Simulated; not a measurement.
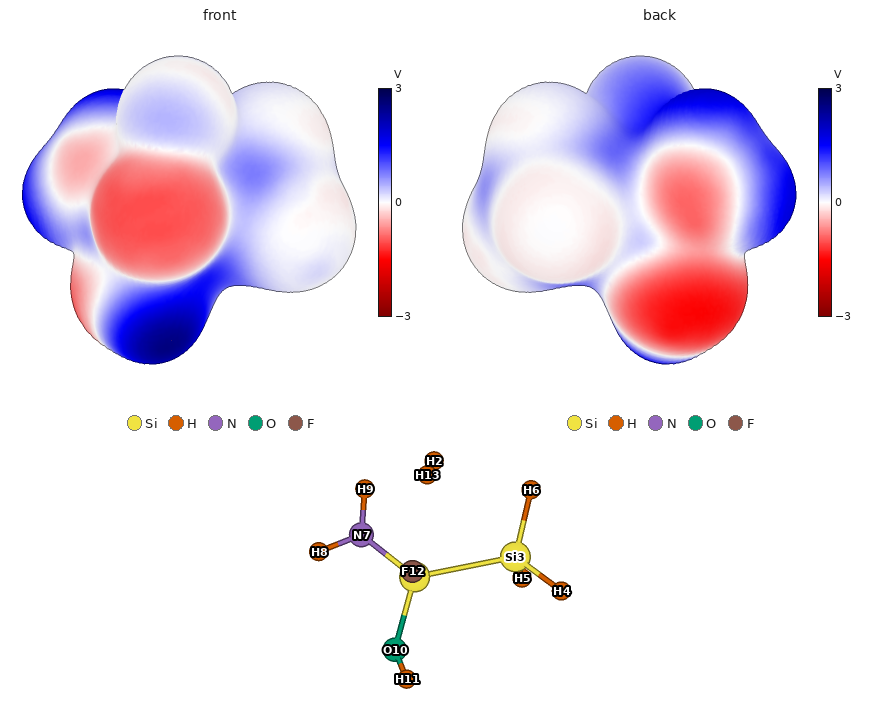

The picture shows: FH$_{6}$NOSi$_{2}$···H$_{2}$. The molecular electrostatic potential painted on the density surface at 0.002 e/bohr³, seen from the front and from behind; red is negative and blue positive. The bare structure is drawn below in the same view.

Not at a stationary point (largest force 1.9 eV/Å).

Level of theory: RKS PBE0/def2-SVP.

```xyz
13

Si   -0.1018   -0.3962   -0.2443
H     0.9438    0.8343    1.8847
Si    2.1407   -0.0915   -0.8474
H     2.8792   -1.3944   -0.8216
H     2.2010    0.4561   -2.2376
H     2.8511    0.8612    0.0628
N    -0.9482    1.0774   -0.1477
H    -1.9308    1.1474   -0.3946
H    -0.6074    1.8892    0.3494
O    -0.9253   -1.2603   -1.4021
H    -0.8676   -2.2172   -1.3300
F    -0.1693   -1.3412    1.0684
H     0.7007    0.2376    2.1969
```

> Describe the electrostatic potential map.

The most negative region (about −1.5 V, or −35 kcal/mol for a unit charge) lies over O10, the most positive (about +2.4 V, or +55 kcal/mol for a unit charge) over H11. O10 is a likely acceptor of a hydrogen bond.

Timing: a run of the PBE0/def2-SVP relaxation behind this (13 atoms in its input) took 1.9 min of wall time on 4 threads of AMD EPYC 7571, with a peak memory of 0.31 GiB. The host was shared, so the time is rough. The program was a development build.
